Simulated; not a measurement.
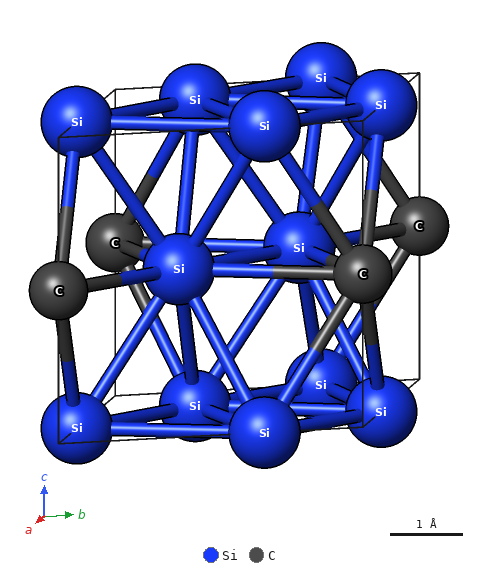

Crystalline Si$_{5}$C (a generated structure, set up in P-62m), before the relaxation. The picture is a ball-and-stick view of the cell of the calculation, seen slightly off an axis.

Level of theory: DFT PBE, scalar-relativistic, plane waves, PAW.

Input file:
```yaml
crystal:
  lattice:
    - [4.5279140894, 0.0, 0.0]
    - [-2.2639570447, 3.9212886276, 0.0]
    - [0.0, 0.0, 4.3342855996]
  atoms:
    - { symbol: Si, position: [0.6768437647, 0.0, 0.0] }
    - { symbol: Si, position: [0.3231562353, 0.3231562353, 0.0] }
    - { symbol: Si, position: [0.0, 0.6768437647, 0.0] }
    - { symbol: Si, position: [0.6666666667, 0.3333333333, 0.5] }
    - { symbol: Si, position: [0.3333333333, 0.6666666667, 0.5] }
    - { symbol: C, position: [0.0, 0.0, 0.5] }
basis:
  ecutwfc: 420
kpoints:
  mp_grid: { grid: [12, 12, 10] }
hamiltonian:
  xc: pbe
scf:
  occupations: { method: gaussian, width: 0.1 }
output:
  forces: true
  stress: true
  eigenvalues: true
  write_density: true
  write_potential: true
  elf: true
  volumetric_format: npy
relax:
  adjacent_minimum: "off"
  f_tol: 0.01
  max_steps: 80
  cell: { stress_tol: 0.05 }
```

Run as
```bash
dft run input.yaml --threads 1 --pin off --max-ram 2560MiB --backend cpu --events-out ev --progress --plain --runs-dir out
```

**What does the optimiser find from here?**

The largest moves relative to the cell, 0.014 Å, are those of Si1, Si2 and Si3. Si3 goes along −b. C stays in place. Cell: a = b 4.528 → 4.445 Å (−1.8 %), c 4.334 → 4.524 Å (+4.4 %). Volume +0.6 %. Among the contacts that change: Si1–C6 2.615 → 2.687 Å, Si1–Si2 2.655 → 2.594 Å, Si1–Si4 2.654 → 2.713 Å, Si4–Si5 2.614 → 2.566 Å. The space group stays P-62m (No. 189). Over 8 accepted moves (12 points after the start) the energy falls by 30.1 meV per cell of the calculation. The largest force component goes from 0.043 to 0.00026 eV/Å. The pressure goes from 0.11 to 0.00 GPa. The line search rejected the trial steps at points 4, 5 of the run, counted from 0. At 2 points the geometry stayed and the basis and grid were re-selected for the new cell (energy shift of 1.0 meV per cell of the calculation at most each time). The run took 6.9 min on 1 thread of Intel(R) Xeon(R) Processor @ 2.50GHz (Skylake/Cascade Lake), on a shared host, peak memory 0.45 GiB.

Step by step:

```
step  E − E(0), meV/atom  largest force component, eV/Å  pressure, GPa  volume, Å³/atom                      note
   0                0.00                         0.0433           0.11           12.826                          
   1               -0.24                         0.0195           0.01           12.839                          
   2               -0.64                         0.0017          -0.02           12.845                          
   3               -2.83                         0.0864           0.02           12.865                          
   4                1.73                         0.1856           0.60           12.882                  rejected
   5               -1.93                         0.2755          -0.19           12.886                  rejected
   6               -3.62                         0.0231           0.01           12.868                          
   7               -4.21                         0.0764           0.07           12.900                          
   8               -4.84                         0.0004          -0.02           12.895                          
   9               -4.85                         0.0001           0.00           12.895                          
  10               -5.02                         0.0003           0.02           12.895  same geometry, new basis
  11               -5.02                         0.0003           0.00           12.899                          
  12               -5.02                         0.0003           0.00           12.899  same geometry, new basis
```

Final geometry:

```
Si C
1.0
     4.44462    0.00000    0.00000
    -2.22231    3.84916    0.00000
     0.00000    0.00000    4.52370
Si C
5 1
Cartesian
  0.7724 3.8492 0.0000
  0.7249 1.2556 0.0000
  2.9473 2.5935 0.0000
  2.2223 1.2831 2.2619
  0.0000 2.5661 2.2619
  2.2223 3.8492 2.2619
```

After the run, drawn alike:

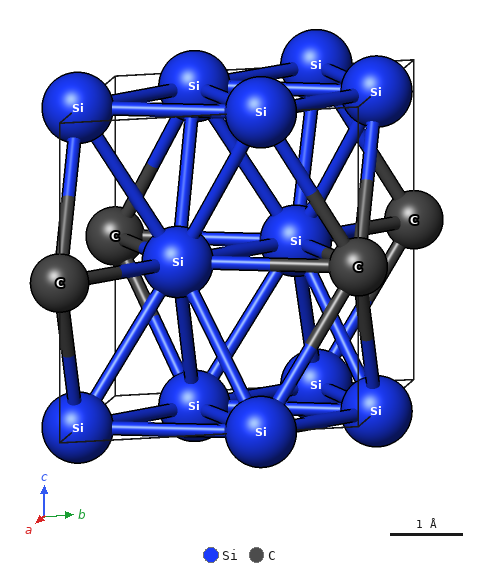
